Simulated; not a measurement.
A series of calculations on BHClF

Part 1: Relaxation

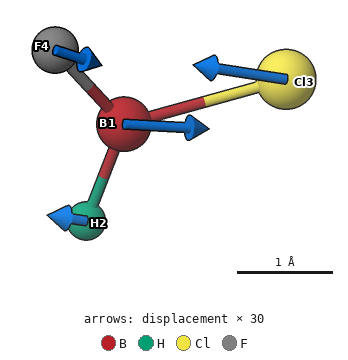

A relaxation of BHClF. The starting structure is drawn; blue arrows show the displacements, 30 times their true length. The two geometries are superimposed by the best rigid fit.

A ball-and-stick model, seen at a tilt.

The run was meant to prepare an end point of a later path (reaction) calculation, from a guessed geometry; whether the relaxed structure still is that end point isn't judged here.

Level of theory: RKS PBE0-D4/6-31G*. Set-up: no spin polarisation; force threshold 0.03 eV/Å; at most 50 steps.

Q: What did the optimiser do to the structure, and how much energy did it gain?

A: Cl3 moves most after the best rigid fit: 0.037 Å. Largest moves by element: Cl 0.037 Å, B 0.033 Å, F 0.020 Å, H 0.016 Å. Some distances before and after: B1–Cl3 1.812 → 1.748 Å, B1–F4 1.305 → 1.312 Å, B1–H2 1.186 → 1.191 Å. Among the angles between lasting bonds that change: H2–B1–Cl3 117.1° → 120.4°, H2–B1–F4 123.5° → 120.6°. Over 3 geometry steps the energy falls by 1.09 kcal/mol. The largest force component goes from 1.4 to 0.021 eV/Å. Cost: 5.9 s on 1 thread of Arm Neoverse V1, on a shared host, peak memory 0.12 GiB.

Part 2: Relaxation

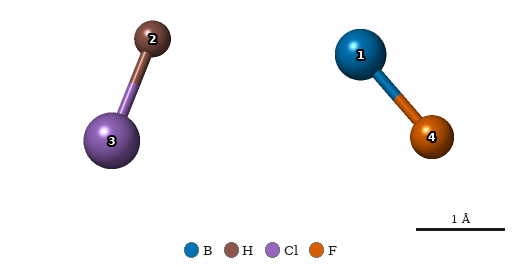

BHClF, before the relaxation. A ball-and-stick model, seen from a free direction.

The run was meant to prepare an end point of a later path (reaction) calculation, from a guessed geometry; whether the relaxed structure still is that end point isn't judged here.

These are results of an electronic-structure code, RKS PBE0-D4/6-31G*, not measurements.

Input
```yaml
crystal:
  periodic: [false, false, false]
  atoms:
    - { symbol: B, position_ang: [-0.850635, 9.1e-05, 0.087171] }
    - { symbol: H, position_ang: [1.160507, -7.9e-05, 1.370554] }
    - { symbol: Cl, position_ang: [2.189031, 5.0e-05, 0.5251] }
    - { symbol: F, position_ang: [-1.075204, -6.2e-05, -1.160824] }
basis:
  gaussian: { orbitals: "6-31G*" }
hamiltonian:
  xc: pbe0
  dispersion: d4
relax:
  f_tol: 0.03
  max_steps: 50
```

Run as
```bash
dft run input.yaml --threads 1 --pin off --max-ram 2048MiB --backend cpu --events-out ev --progress --plain --runs-dir out
```

### Where does the relaxation end?

The atom that moves furthest after the best rigid fit is Cl3 (0.82 Å). Largest moves by element: Cl 0.82 Å, H 0.68 Å, F 0.66 Å, B 0.46 Å. Near-neighbour distances that change, for instance: H2–Cl3 1.331 → 1.314 Å, B1–F4 1.268 → 1.262 Å. After 9 accepted moves (11 points after the start) the energy has fallen by 21.5 kJ/mol. The largest force component goes from 0.81 to 0.0022 eV/Å. The line search rejected the trial steps at points 4, 9 of the run, counted from 0. Cost: 15 s on 1 thread of Arm Neoverse V1 (shared host), peak memory 0.12 GiB.

Final geometry:

```xyz
4

B    -0.5811   -0.0001   -0.2885
H     1.2621    0.0001    0.7018
Cl    2.4253    0.0000    1.3129
F    -1.6826    0.0000   -0.9042
```

After the run, drawn alike:

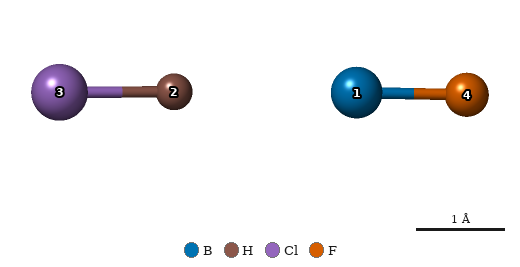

Limits of the set-up: the start holds two separate molecules, 2.4 Å apart at their closest, whose relative position is a soft coordinate.

Part 3: Path

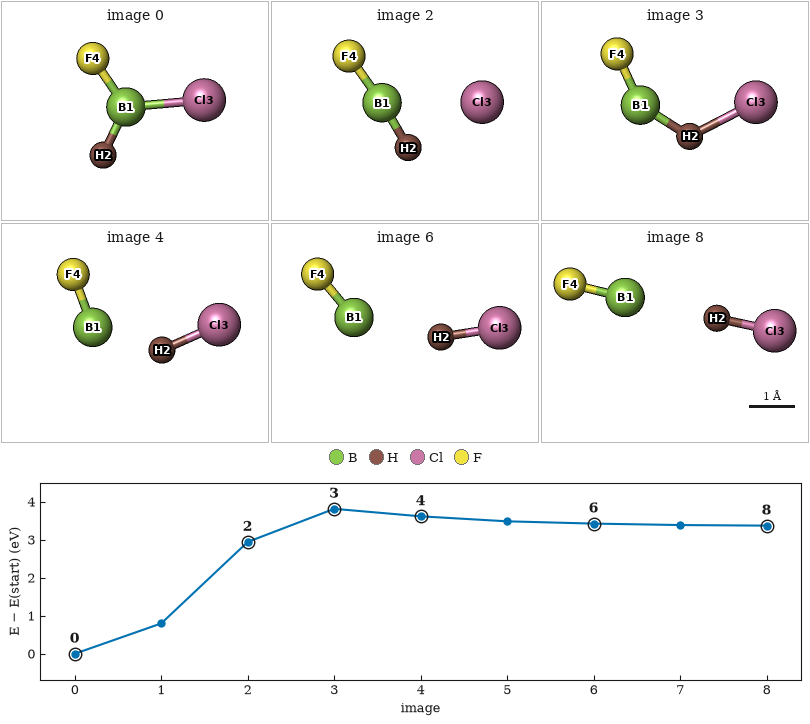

A nudged-elastic-band calculation for BHClF. Images are numbered from 0 (start) to 8 (end). A ball-and-stick model, seen face on.

Theory: RKS PBE0-D4/6-31G* in the program.

Input
```yaml
crystal:
  periodic: [false, false, false]
  atoms:
    - { symbol: B, position_ang: [0.244317, 0.0, 0.273747] }
    - { symbol: H, position_ang: [-0.009554, 0.0, 1.437377] }
    - { symbol: Cl, position_ang: [1.905853, 0.0, -0.269337] }
    - { symbol: F, position_ang: [-0.716916, 0.0, -0.619787] }
basis:
  gaussian: { orbitals: "6-31G*" }
hamiltonian:
  xc: pbe0
  dispersion: d4
neb:
  order_check: false
  images: 7
  f_tol: 0.05
  max_iterations: 60
  final_atoms:
    - { symbol: B, position_ang: [-0.64988186, -0.00010216, -0.12676542] }
    - { symbol: H, position_ang: [1.33165419, 3.982e-05, 0.54513737] }
    - { symbol: Cl, position_ang: [2.57993419, 2.67e-05, 0.95549143] }
    - { symbol: F, position_ang: [-1.83800652, 3.563e-05, -0.55186338] }
  initial_path:
    images:
      - { positions_ang: [[0.244317, 0.0, 0.273747], [-0.009554, 0.0, 1.437377], [1.905853, 0.0, -0.269337], [-0.716916, 0.0, -0.619787]] }
      - { positions_ang: [[0.18383495, 0.0, 0.20428952], [0.11863403, 0.0, 1.40117451], [1.94217783, 0.0, -0.14932485], [-0.8209468, 0.0, -0.63413919]] }
      - { positions_ang: [[0.12335289, 0.0, 0.13483204], [0.24682206, 0.0, 1.36497202], [1.97850265, 0.0, -0.0293127], [-0.92497761, 0.0, -0.64849137]] }
      - { positions_ang: [[0.06287084, 0.0, 0.06537456], [0.3750101, 0.0, 1.32876954], [2.01482748, 0.0, 0.09069946], [-1.02900841, 0.0, -0.66284356]] }
      - { positions_ang: [[0.00238878, 0.0, -0.00408292], [0.50319813, 0.0, 1.29256705], [2.0511523, 0.0, 0.21071161], [-1.13303921, 0.0, -0.67719574]] }
      - { positions_ang: [[-0.16067888, -2.554e-05, -0.03475354], [0.71031214, 9.96e-06, 1.10570963], [2.18334778, 6.67e-06, 0.39690656], [-1.30928104, 8.91e-06, -0.64586265]] }
      - { positions_ang: [[-0.32374654, -5.108e-05, -0.06542417], [0.91742616, 1.991e-05, 0.91885221], [2.31554325, 1.335e-05, 0.58310152], [-1.48552286, 1.782e-05, -0.61452956]] }
      - { positions_ang: [[-0.4868142, -7.662e-05, -0.0960948], [1.12454017, 2.987e-05, 0.73199479], [2.44773872, 2.002e-05, 0.76929648], [-1.66176469, 2.672e-05, -0.58319647]] }
      - { positions_ang: [[-0.64988186, -0.00010216, -0.12676542], [1.33165419, 3.982e-05, 0.54513737], [2.57993419, 2.67e-05, 0.95549143], [-1.83800652, 3.563e-05, -0.55186338]] }
```

Launched with:
```bash
dft run input.yaml --threads 1 --pin off --max-ram 2048MiB --backend cpu --events-out ev --progress --plain --runs-dir out
```

Q: What happens along the path, and what is the barrier?

A: Breaking: B1–Cl3 (1.75 → 2.57 at the top → 3.41 Å), B1–H2 (1.19 → 1.30 at the top → 2.09 Å). Forming: H2–Cl3 (2.57 → 1.66 at the top → 1.31 Å). Forward barrier 3.81 eV, backward barrier 0.44 eV, with image 3 at the top; the reaction energy is +3.37 eV. The band converged in 14 iterations. The largest component of the band force went from 4.6 to 0.01 eV/Å. The climbing image converged on the top of the path. Its vibrational analysis gives one imaginary mode (813i cm⁻¹), as a transition state must have.
